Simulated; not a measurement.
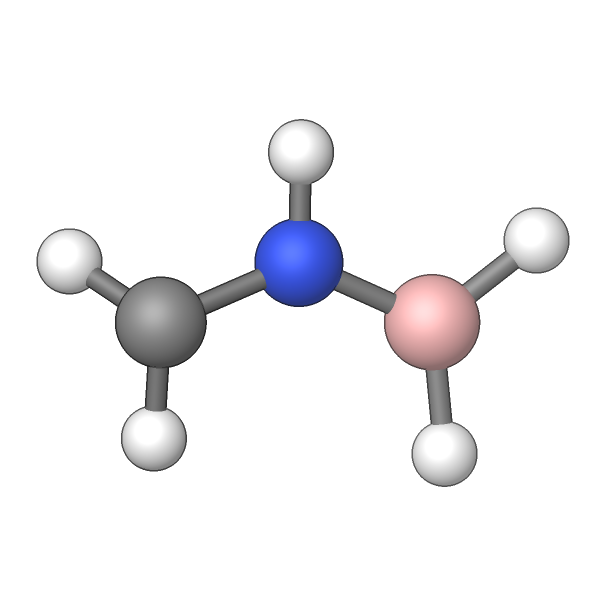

Ball-and-stick drawing of a structure. Every bond is drawn as one stick, whatever its order. Colours: boron pink, nitrogen blue, carbon grey, hydrogen white.

Charge −1, singlet. The computed structure is the end point of a PBE0-D4/def2-TZVPD optimisation. No frequency run is at hand to confirm it as a minimum.

Q: Which formula does it have?

A: CH5BN(-), 8 atoms: 1 carbon, 5 hydrogen, 1 boron and 1 nitrogen.

Q: How many sets of symmetry-equivalent atoms are there?

A: 8: 1 B, 1 N, 1 C, 1 H, 1 H, 1 H, 1 H, 1 H.

The PBE0-D4/def2-TZVPD run behind this (8 atoms in its input) took 22 s on 2 threads of Arm Neoverse V2. The host was shared, so the time is rough. The program was a development build.
